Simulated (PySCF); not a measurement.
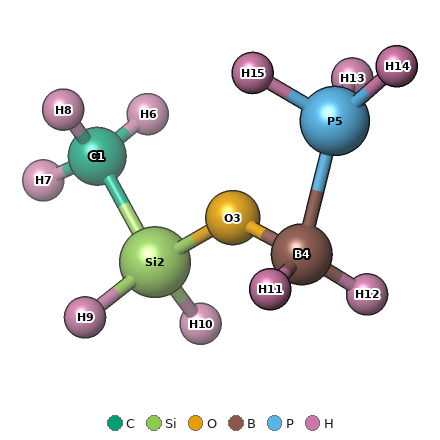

CH₁₀BOPSi, SMILES C[SiH2]O[BH2-][PH3+]. Vertical core-electron binding energies by ΔSCF (SCAN, pcX-2 on the ionised atom, pcseg-1 elsewhere, spin-free X2C; PySCF 2.14.0, at a GFN2-xTB geometry (no frequency check)), gas phase, against the vacuum level. One atom of each kind was ionised; within a panel, areas follow the number of like atoms and 2j + 1 (2p levels are split by first-order spin-orbit coupling, an approximation), each panel is scaled alone, Gaussians of 0.6 eV full width. Only the regions named are shown.

Predict the Si 2p and P 2p photoelectron lines.

| level | atoms | binding energy (eV) |
| --- | --- | --- |
| Si 2p1/2 | Si2 | 107.1 |
| Si 2p3/2 | Si2 | 106.5 |
| P 2p1/2 | P5 | 138.8 |
| P 2p3/2 | P5 | 137.9 |

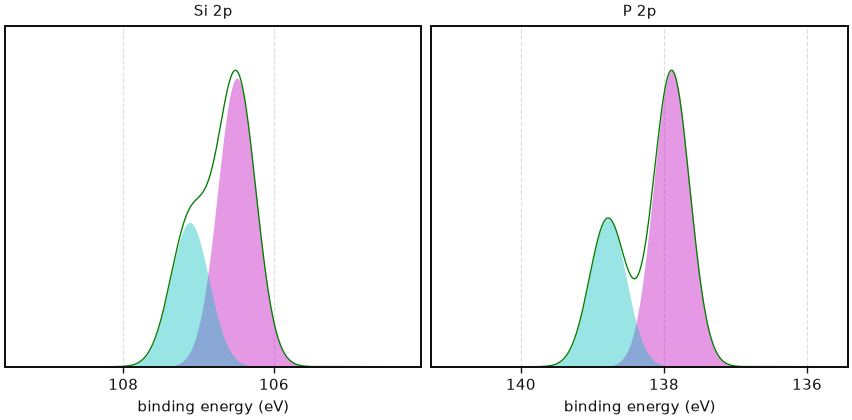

Caveats: one conformer of a flexible molecule; the tight-binding geometry is rougher than a DFT one and adds to the error.

The PySCF run behind this (15 atoms in its input) took 79 s of wall time on one thread of Arm Neoverse V1, with a peak memory of 0.61 GiB. The host was shared, so the time is rough.
